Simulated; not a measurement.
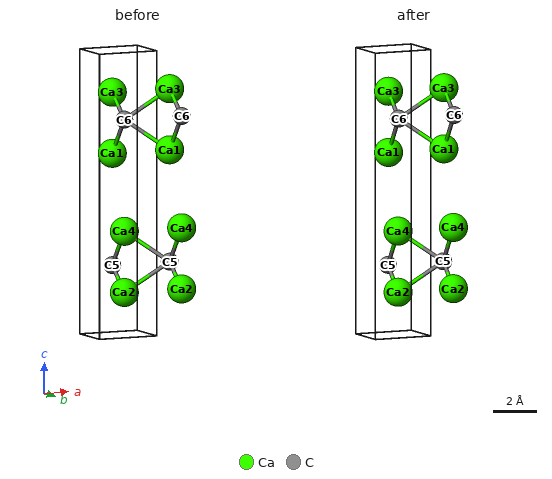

The structure of a crystal of Ca2C (built on the 2H molybdenite_194 type) before (left) and after (right) a relaxation, at one scale.

A ball-and-stick model of the reduced cell, repeated 2 × 1 × 1 with one cell outlined, seen from a free direction. Lengths and directions refer to the drawn axes.

Case: the structure that the rattled 2H molybdenite type (P6_3/mmc, No. 194) fell into.

Method: DFT PBE, scalar-relativistic, plane waves, PAW.

Input file:
```yaml
crystal:
  lattice:
    - [3.4940733068, 0.0, 0.0]
    - [0.0, 13.3506409041, 0.0]
    - [-1.5644702236, 0.0, 3.2949586403]
  atoms:
    - { symbol: Ca, position: [0.6718860428, 0.3572692028, 0.3051834675] }
    - { symbol: Ca, position: [0.3281139572, 0.8572692028, 0.6948165325] }
    - { symbol: Ca, position: [0.6718860428, 0.1427307972, 0.3051834675] }
    - { symbol: Ca, position: [0.3281139572, 0.6427307972, 0.6948165325] }
    - { symbol: C, position: [0.663986482, 0.75, 0.3271279623] }
    - { symbol: C, position: [0.336013518, 0.25, 0.6728720377] }
basis:
  ecutwfc: 420
kpoints:
  mp_grid: { grid: [12, 4, 12] }
hamiltonian:
  xc: pbe
scf:
  occupations: { method: gaussian, width: 0.1 }
output:
  forces: true
  stress: true
  eigenvalues: true
  write_density: true
  write_potential: true
  elf: true
  volumetric_format: npy
relax:
  adjacent_minimum: "off"
  f_tol: 0.01
  max_steps: 80
  cell: { stress_tol: 0.05 }
```

Command:
```bash
dft run input.yaml --threads 1 --pin off --max-ram 2560MiB --backend cpu --events-out ev --progress --plain --runs-dir out
```

Q: What changed between the two?

A: The energy falls by 7.9 meV per cell of the calculation in 6 accepted moves (8 points after the start). Largest force component: 0.016 eV/Å at the start, 0.0018 eV/Å at the end. Pressure: −0.03 GPa at the start and 0.01 GPa at the end. The SCF was repeated twice at an unchanged geometry on a basis and grid sized afresh for the cell, which shifted the energy by 0.7 meV per cell of the calculation at most. The largest moves relative to the cell, 0.054 Å, are those of Ca1, Ca2, Ca3 and Ca4. Ca3 goes roughly along +a. Largest moves by element: Ca 0.054 Å, C 0.016 Å. The drawn cell changes as follows: a 3.494 → 3.452 Å (−1.2 %), b 3.648 → 3.743 Å (+2.6 %), c 13.351 → 13.409 Å (+0.4 %), γ 115.4° → 117.3°; the volume changes by +0.1 %. Some distances before and after: Ca1–Ca1 3.494 → 3.452 Å. Among the angles between lasting bonds that change: Ca1–C6–Ca3 130.9° → 135.5°, C6–Ca3–C6 91.3° → 94.6°, Ca1–C6–Ca1 91.3° → 94.6°. The space group, which depends on the tolerance, stays P2_1/m (No. 11). The run took 3.9 min on 1 thread of Intel(R) Xeon(R) 6975P-C (Granite Rapids) (shared host), peak memory 0.95 GiB.
